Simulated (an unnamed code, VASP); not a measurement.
# MoP2SeS (2H-MoSSe under blue phosphorene, AC) in two plane-wave programs, part 2 of 2

One calculation is typed for both programs; each brings its own data sets. How far apart do they land?  Valence electrons are named where the data sets of a main pair hold unlike numbers.

VASP 6.6.1 and the unnamed code.

So far: Starting point; VASP: band structure, LDA.

### 3. The unnamed code: band structure, LDA

Level of this step: the unnamed code beside VASP: Kohn-Sham DFT, plane waves, LDA (unnamed code).

The unnamed code runs on its default PAW (the set named soft_2) files.

The same cell, functional (in two slightly different forms), mesh and smearing now go to the unnamed code, which takes its cutoff from its data sets.

Input file input.yaml:

```yaml
crystal:
  lattice:
    - [3.1946732634, 0.0, 0.0]
    - [-1.5973366317, 2.7666682029, 0.0]
    - [0.0, 0.0, 25.7330713782]
  atoms:
    - { symbol: Se, position: [0.3333333333, 0.6666666667, 0.3452473363] }
    - { symbol: Mo, position: [0.0, 0.0, 0.4108525629] }
    - { symbol: S, position: [0.3333333333, 0.6666666667, 0.4698728894] }
    - { symbol: P, position: [0.3333333333, 0.6666666667, 0.614738854] }
    - { symbol: P, position: [0.0, 0.0, 0.6629785953] }
hamiltonian:
  xc: lda
  pseudopotentials: { kind: paw }
kpoints:
  mp_grid: { grid: [12, 12, 1] }
  band_path:
    path:
      - [0.0, 0.0, 0.0]
      - [0.03846, 0.0, 0.0]
      - [0.07692, 0.0, 0.0]
      - [0.15385, 0.0, 0.0]
      - [0.19231, 0.0, 0.0]
      - [0.26923, 0.0, 0.0]
      - [0.30769, 0.0, 0.0]
      - [0.34615, 0.0, 0.0]
      - [0.42308, 0.0, 0.0]
      - [0.46154, 0.0, 0.0]
      - [0.5, 0.0, 0.0]
      - [0.48718, 0.02564, 0.0]
      - [0.47436, 0.05128, 0.0]
      - [0.44872, 0.10256, 0.0]
      - [0.4359, 0.12821, 0.0]
      - [0.41026, 0.17949, 0.0]
      - [0.39744, 0.20513, 0.0]
      - [0.37179, 0.25641, 0.0]
      - [0.35897, 0.28205, 0.0]
      - [0.34615, 0.30769, 0.0]
      - [0.33333, 0.33333, 0.0]
      - [0.30769, 0.30769, 0.0]
      - [0.25641, 0.25641, 0.0]
      - [0.23077, 0.23077, 0.0]
      - [0.20513, 0.20513, 0.0]
      - [0.15385, 0.15385, 0.0]
      - [0.12821, 0.12821, 0.0]
      - [0.07692, 0.07692, 0.0]
      - [0.05128, 0.05128, 0.0]
      - [0.0, 0.0, 0.0]
    npoints: 1
scf:
  occupations: { method: fermi_dirac, width: 0.05 }
  n_extra_bands: 8
efield:
  axis: 3
  dipole_correction: true
  ramp_width: 0.04
output:
  forces: true
  eigenvalues: true
```

Launch:

```
> dft run input.yaml --threads 2 --pin off --max-ram 4608MiB --backend cpu --events-out ev --progress --plain --runs-dir out
```

Numbers of over 12 decimals in the logs are rounded to 6 here.

Log:

```text
scf.n_extra_bands = 8 over 23 filled bands (N_el = 46.0): the run solves 31 bands
Engine: dft, aarch64-unknown-linux-gnu
Pseudopotentials: kind: paw
Pseudopotential: Se, paw, valence charge 16, recommended cutoff 420 eV (normal), Se.paw
Pseudopotential: Mo, paw, valence charge 14, recommended cutoff 420 eV (normal), Mo.paw
Pseudopotential: S, paw, valence charge 6, recommended cutoff 420 eV (normal), S.paw
Pseudopotential: P, paw, valence charge 5, recommended cutoff 420 eV (normal), P.paw
Functional definition: SPW92
  exchange = slater_x
  correlation = pw_c
Crystal: 5 atoms, lattice volume = 227.444 Å³
Basis set: ecut = 420 eV, 4479 PW (Γ)
Bands: 31, of which v1, the nominal top of the filled ones, is band 23 counted from 1 (22 counted from 0)
Symmetry: 6 space group operations
Space group: P3m1 (ITA 156), of the structure as read, at distance tolerance 6.1e-5 Å
k-points: 19 of 144 (time reversal used)
Non-local potential: Se, projectors of the file, l = 0: 2, l = 1: 2, l = 2: 3, l = 3: 1
Non-local potential: Mo, projectors of the file, l = 0: 3, l = 1: 2, l = 2: 2, l = 3: 1
Non-local potential: S, projectors of the file, l = 0: 2, l = 1: 2, l = 2: 2
Non-local potential: P, projectors of the file, l = 0: 2, l = 1: 2, l = 2: 2
PAW form: soft (Blöchl's): semilocal exchange-correlation on the pseudo side does not see the compensation charge
PAW frozen core: Se, regenerated for the run's functional, and the local potential with it (the file was generated under x = pbe(κ = 0.804, μ = 0.219515), c = pbe(β = 0.066725))
PAW frozen core: Mo, regenerated for the run's functional, and the local potential with it (the file was generated under x = pbe(κ = 0.804, μ = 0.219515), c = pbe(β = 0.066725))
PAW frozen core: S, regenerated for the run's functional, and the local potential with it (the file was generated under x = pbe(κ = 0.804, μ = 0.219515), c = pbe(β = 0.066725))
PAW frozen core: P, regenerated for the run's functional, and the local potential with it (the file was generated under x = pbe(κ = 0.804, μ = 0.219515), c = pbe(β = 0.066725))
PAW one-centre angular grid: Se, 590 points (default); XC on 64 Gauss nodes
PAW one-centre angular grid: Mo, 590 points (default); XC on 64 Gauss nodes
PAW one-centre angular grid: S, 110 points (default); XC on 64 Gauss nodes
PAW one-centre angular grid: P, 110 points (default); XC on 64 Gauss nodes
Initial density: superposition of atomic densities (neutral atoms: chi_scale 0, normalization atom), corrected by the library's trained network
Initial wavefunctions: pseudopotential atomic-orbital guess
Functional: x = slater, c = lda
SCF iter   1: F=—  HF=-12549.850327 eV  |F-HF|=—  |Δ(HF+E_count)|=         —  Δρ=5.52e-3  dr2=3.33e-1  ethr=1.77e-3  p=-0.058 e·Å  D=-4.63e-2 V/Å  ΔV_dip=1.19 eV  dr2_dipole=6.30e-2  V_vac-E_F(+/−)=5.42/4.23 eV  ⟨swp⟩=10.7  Hψ=3560  notcnv=0  defer=2
efield: sawtooth ramp at fractional position 0.9841 (placed from the atoms, in the widest stretch of the axis that holds none; the zero of the levels goes with the place), width 0.0400; the density the first Hamiltonian is built on has a dipole p = -0.058 e·Å; the dipole correction subtracts the counter field D = -4.63e-2 V/Å, which shifts the + side's vacuum level by +1.19 eV against the − side's; the planar-averaged density in the ramp window peaks in size at 1.8e-5 e/Å³
preconditioner: auto → none  [insulator: Δε(μ)=1.347 eV  Ē_g=9.020 eV  σ=0.050 eV  W_gap=1.00  n_scr=16 (ndim 8)  ℏωp=13.0 eV  f_vac=0.545  D(μ)=0.00/eV (n_scr^D=0)  ε∞_Penn≈3.1]
SCF iter   2: F=—  HF=-12550.582729 eV  |F-HF|=—  |Δ(HF+E_count)|=   7.32e-1  Δρ=1.63e-2  dr2=1.00e1  ethr=7.25e-4  p=0.141 e·Å  D=1.12e-1 V/Å  ΔV_dip=-2.88 eV  dr2_dipole=3.34e0  V_vac-E_F(+/−)=4.40/7.28 eV  ⟨swp⟩=4.2  Hψ=1302  notcnv=0  defer=42  recentre
preconditioner: auto → LDOS  [metal: Δε(μ)=0.044 eV  Ē_g=8.862 eV  σ=0.050 eV  W_gap=0.21  n_scr=16 (ndim 8)  ℏωp=13.0 eV  f_vac=0.543  D(μ)=2.80/eV (n_scr^D=12)  β→1.0]
SCF iter   3: F=—  HF=-12549.827112 eV  |F-HF|=—  |Δ(HF+E_count)|=   7.56e-1  Δρ=3.47e-3  dr2=8.42e-2  ethr=7.25e-4  p=-0.045 e·Å  D=-3.57e-2 V/Å  ΔV_dip=0.92 eV  dr2_dipole=1.67e-2  V_vac-E_F(+/−)=5.35/4.43 eV  ⟨swp⟩=3.8  Hψ=1185  notcnv=0  defer=14
SCF iter   4: F=—  HF=-12549.830908 eV  |F-HF|=—  |Δ(HF+E_count)|=   3.80e-3  Δρ=2.01e-3  dr2=7.64e-2  ethr=1.83e-4  p=-0.004 e·Å  D=-2.85e-3 V/Å  ΔV_dip=0.07 eV  dr2_dipole=3.93e-3  V_vac-E_F(+/−)=4.91/4.84 eV  ⟨swp⟩=2.9  Hψ=909  notcnv=0  defer=26
SCF iter   5: F=—  HF=-12549.821186 eV  |F-HF|=—  |Δ(HF+E_count)|=   9.72e-3  Δρ=8.71e-4  dr2=7.07e-3  ethr=1.66e-4  p=-0.026 e·Å  D=-2.04e-2 V/Å  ΔV_dip=0.52 eV  dr2_dipole=2.28e-4  V_vac-E_F(+/−)=5.26/4.74 eV  ⟨swp⟩=2.9  Hψ=829  notcnv=0  defer=27
SCF iter   6: F=—  HF=-12549.819891 eV  |F-HF|=—  |Δ(HF+E_count)|=   1.29e-3  Δρ=3.83e-4  dr2=7.76e-4  ethr=1.54e-5  p=-0.023 e·Å  D=-1.82e-2 V/Å  ΔV_dip=0.47 eV  dr2_dipole=1.64e-4  V_vac-E_F(+/−)=5.20/4.73 eV  ⟨swp⟩=1.7  Hψ=745  notcnv=0  defer=26
SCF iter   7: F=—  HF=-12549.819749 eV  |F-HF|=—  |Δ(HF+E_count)|=   1.43e-4  Δρ=3.23e-4  dr2=9.42e-4  ethr=1.69e-6  p=-0.030 e·Å  D=-2.37e-2 V/Å  ΔV_dip=0.61 eV  dr2_dipole=2.04e-6  V_vac-E_F(+/−)=5.27/4.66 eV  ⟨swp⟩=3.5  Hψ=1269  notcnv=0  defer=26
SCF iter   8: F=—  HF=-12549.819680 eV  |F-HF|=—  |Δ(HF+E_count)|=   6.89e-5  Δρ=2.74e-4  dr2=4.75e-4  ethr=1.69e-6  p=-0.029 e·Å  D=-2.33e-2 V/Å  ΔV_dip=0.60 eV  dr2_dipole=5.11e-6  V_vac-E_F(+/−)=5.25/4.65 eV  ⟨swp⟩=2.0  Hψ=745  notcnv=0  defer=26
SCF iter   9: F=—  HF=-12549.819623 eV  |F-HF|=—  |Δ(HF+E_count)|=   5.69e-5  Δρ=1.14e-4  dr2=7.72e-5  ethr=1.03e-6  p=-0.029 e·Å  D=-2.29e-2 V/Å  ΔV_dip=0.59 eV  dr2_dipole=4.69e-8  V_vac-E_F(+/−)=5.25/4.66 eV  ⟨swp⟩=1.1  Hψ=562  notcnv=0  defer=26
SCF iter  10: F=—  HF=-12549.819546 eV  |F-HF|=—  |Δ(HF+E_count)|=   7.69e-5  Δρ=1.18e-5  dr2=4.85e-7  ethr=1.68e-7  p=-0.029 e·Å  D=-2.29e-2 V/Å  ΔV_dip=0.59 eV  dr2_dipole=7.27e-9  V_vac-E_F(+/−)=5.25/4.67 eV  ⟨swp⟩=2.0  Hψ=688  notcnv=0  defer=26
SCF iter  11: F=—  HF=-12549.819547 eV  |F-HF|=—  |Δ(HF+E_count)|=   3.62e-7  Δρ=6.38e-6  dr2=1.28e-7  ethr=1.05e-9  p=-0.029 e·Å  D=-2.29e-2 V/Å  ΔV_dip=0.59 eV  dr2_dipole=4.17e-10  V_vac-E_F(+/−)=5.25/4.67 eV  ⟨swp⟩=2.6  Hψ=1036  notcnv=0  defer=26
SCF iter  12: F=-12549.819546 eV  HF=-12549.819547 eV  |F-HF|=6.82e-8  |Δ(HF+E_count)|=   9.24e-9  Δρ=2.59e-6  dr2=6.10e-8  ethr=2.17e-10  p=-0.029 e·Å  D=-2.29e-2 V/Å  ΔV_dip=0.59 eV  dr2_dipole=9.08e-9  V_vac-E_F(+/−)=5.25/4.67 eV  ⟨swp⟩=13.7  Hψ=2913  notcnv=0
SCF 1 converged in 12 iterations: F = -12549.819546 eV  dr2 = 6.10e-8
  greatest PAW one-centre occupation: 1.000 electrons in one spin orbital (limit 2), on the Se atom at site 0 (counted from 0), in its partial waves of l = 2
NSCF: frozen V_eff on 30 k-points
efield: sawtooth ramp at fractional position 0.9841 (kept from the solve that this one continues, or follows in the run), width 0.0400; the density the first Hamiltonian is built on has a dipole p = -0.029 e·Å; the dipole correction subtracts the counter field D = -2.29e-2 V/Å, which shifts the + side's vacuum level by +0.59 eV against the − side's; the planar-averaged density in the ramp window peaks in size at 8.0e-6 e/Å³
SCF converged after 12 iterations
Free energy (F): -12549.819546 eV
Harris-Foulkes:  -12549.819547 eV  (|F-HF|=6.82e-8)
Internal energy: -12549.819546 eV  (E = F + TS)
E sigma→0 (E₀):  -12549.819546 eV
Entropy (-TS):   -0.000000 eV (-0.000 meV/atom)
Fermi energy:    1.248831 eV
Dipole field:    D = -0.022994 V/Å  (p = -0.028902 e·Å, saw-weighted, corrected)
Work function:   Φ+ = 5.2560 eV   Φ− = 4.6643 eV
Levels:          The Fermi level and band energies are counted from a zero that moves with the ramp; work functions are not
--- Per-component energies (eV) ---
  E_band       = -933.117172
  E_kinetic    = 812.072195
  E_local      = -42847.696131  (includes V_loc(G=0)·N_el)
  E_nonlocal   = -340.827764
  E_hartree    = 20969.541810
  E_xc         = -505.742793
  E_vxc        = -538.087248  (∫ρ·V_xc dr)
  E_paw        = -6565.349086  (= ΣΔE_a)
  E_vpaw       = 43.912030  (= ΣTr[D̂ρ^β])
  E_aug_tail   = -0.000583  (compensation charges beyond the density's cutoff)
  E_efield     = 0.000332  (sawtooth field / dipole correction)
  E_vefield    = -1.600211  (∫n·V_field dr)
  E_ewald      = 15925.104395
  E_core_change = 3.078079  (= ΣΔE_core)
  E_smearing   = -0.000000  (= −TS)
  E_closure    = 0.000000  (closes the sum)
  Σ components = -12549.819546   (vs F -12549.819546, Δ=0.00e0)
--- Forces (eV/Å), atoms counted from 1 ---
  atom   1  Se     0.00000000    -0.00000000     0.05000418
  atom   2  Mo     0.00000000    -0.00000000     0.02196822
  atom   3  S     -0.00000000    -0.00000000    -0.07299392
  atom   4  P      0.00000000     0.00000000    -0.07947385
  atom   5  P      0.00000000    -0.00000000     0.08036815
  max |Σ_I F_I| component: 1.27e-4 eV/Å
--- Band table (eV; the first three rows and the last of 19) ---
  k-point 0: bands = [... 19 lower, -0.5673, 0.2297, 0.2297, 0.5202, 3.3582, 3.3582, 3.7343, 3.7343, ... 4 higher]
  k-point 1: bands = [... 19 lower, -0.7143, -0.4792, -0.0483, 0.4989, 3.1606, 3.3083, 3.4597, 3.6571, ... 4 higher]
  k-point 2: bands = [... 19 lower, -0.7862, -0.6375, -0.3518, 0.3394, 2.6005, 3.0547, 3.2056, 3.2577, ... 4 higher]
  k-point 18: bands = [... 19 lower, -1.9081, -1.6172, -1.4481, 0.3732, 2.0474, 2.0858, 3.2404, 3.8862, ... 4 higher]
```

It took 24 s on 2 threads of Arm Neoverse N1, shared host; peak memory 0.48 GiB; 47 s of CPU time.

Reading the cycles: dr2 is the Hartree energy of the density residual (eV), the measure of convergence; HF is the Harris–Foulkes estimate of the energy, which meets the free energy F at convergence.

### 4. Side by side

Known differences besides the potentials themselves: the two LDA forms differ slightly; the data sets hold 46 valence electrons in the unnamed code (on its default PAW (the set named soft_2) files) and 28 in VASP; the cutoff is 420 eV in the unnamed code and 340 eV in VASP (PREC = Normal); VASP's log shows a relativistic correction to its local exchange, the unnamed code's none. Total energies have different zeros and are not compared.

Compared:

```
                     quantity  unnamed  VASP  difference
gap over the path points (eV)   1.471  1.513      -0.042
```

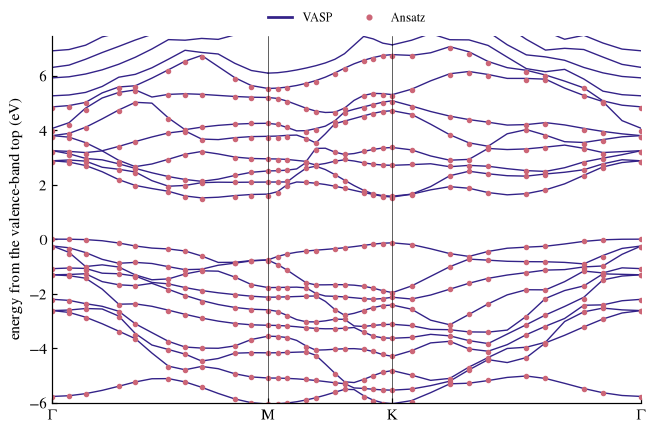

Bands from VASP (lines) and levels from the unnamed code (dots). Dots without a line are higher empty bands that the VASP plot leaves out.

Levels at points of the path, from each program's valence-band top (eV; 4 filled, then empty):

```
k (reciprocal lattice)                                 unnamed                                    VASP
     0.000 0.000 0.000   -1.09 -0.29 -0.29 0.00 2.84 2.84 3.21   -1.08 -0.25 -0.25 0.00 2.88 2.88 3.25
     0.038 0.000 0.000   -1.06 -0.53 -0.35 0.00 2.79 2.87 3.10   -1.06 -0.49 -0.32 0.00 2.83 2.91 3.13
     0.077 0.000 0.000  -1.12 -1.01 -0.53 -0.02 2.67 2.84 2.94  -1.07 -1.00 -0.49 -0.02 2.70 2.86 2.96
     0.154 0.000 0.000  -1.28 -1.06 -0.89 -0.14 2.16 2.54 2.74  -1.27 -1.02 -0.89 -0.14 2.18 2.56 2.76
     0.192 0.000 0.000  -1.37 -1.35 -0.85 -0.26 1.95 2.43 2.57  -1.35 -1.31 -0.85 -0.25 1.97 2.46 2.60
     0.269 0.000 0.000  -1.66 -1.47 -1.01 -0.36 1.73 1.92 2.28  -1.64 -1.46 -1.01 -0.36 1.76 1.94 2.30
     0.308 0.000 0.000  -1.79 -1.29 -1.12 -0.44 1.54 1.96 2.18  -1.78 -1.28 -1.12 -0.43 1.58 1.97 2.19
     0.346 0.000 0.000  -1.90 -1.16 -1.12 -0.62 1.47 2.07 2.12  -1.89 -1.16 -1.10 -0.62 1.51 2.07 2.12
     0.423 0.000 0.000  -2.05 -1.40 -0.88 -0.88 1.55 2.10 2.34  -2.03 -1.39 -0.88 -0.85 1.60 2.08 2.34
     0.462 0.000 0.000  -2.11 -1.67 -0.81 -0.79 1.59 2.11 2.46  -2.09 -1.67 -0.80 -0.79 1.64 2.09 2.45
```

At this near-relaxed geometry the largest component of a force difference is 81 meV/Å. Among the levels compared at these points, filled levels agree within 43 meV and empty ones within 55 meV. With vacuum in the cell, a pressure given here is an average over mostly empty space and none of the material.

### 5. What the set-up changes

Further runs change the set-up of one program: the unnamed code's method, potentials or start, or VASP's data sets, cutoff or form of LDA. The table gives the unnamed code less VASP for each quantity, since a change that brings one quantity closer may part another.

```
                                        run  r.m.s. force difference (meV/Å)  gap over the path points (eV)
                                   as above                               37                         -0.042
                       cores kept as stored                               47                         -0.044
   unnamed's larger PAW set (cutoff 640 eV)                               33                         -0.031
norm-conserving potentials (cutoff 1170 eV)                               23                         -0.034
```

Wall times of the further runs, in the table's order: the unnamed code 23 s, the unnamed code 57 s and the unnamed code 1.8 min, on 2 threads of Arm Neoverse N1, shared host.

### 6. Results

```
r.m.s. force difference (band structure, LDA)                : 37 meV/Å
difference in gap over the path points (band structure, LDA) : -0.042 eV
```

What this shows: The r.m.s. force difference is 37 meV/Å (band structure, LDA), beyond the 12 meV/Å picked in this series as the mark of a large difference. The data sets hold unlike numbers of valence electrons (46 in the unnamed code and 28 in VASP), so part of the differences comes from the potentials. Band structure, LDA, cores kept as stored: r.m.s. force difference goes from 37 to 47 meV/Å. Band structure, LDA, the unnamed code's larger PAW set (cutoff 640 eV): the difference in gap over the path points goes from -0.042 to -0.031 eV. Band structure, LDA, norm-conserving potentials (cutoff 1170 eV): r.m.s. force difference goes from 37 to 23 meV/Å. Such differences can come from data sets, numerical settings and the points named under the comparisons, not from the functional's error against experiment.

[Lines on the potential files, build, host, timing and source positions are cut from VASP's logs without a mark.]

[Logs are printed without paths, hosts, clocks, repeated set-up lines and the standing remarks that a program may print on its own settings, such as how far it seeks lower states.]

[Hosts, paths, dates, database ids (printed as entryN), source tags and the programs' standing remarks are cut or masked in the printed files.]
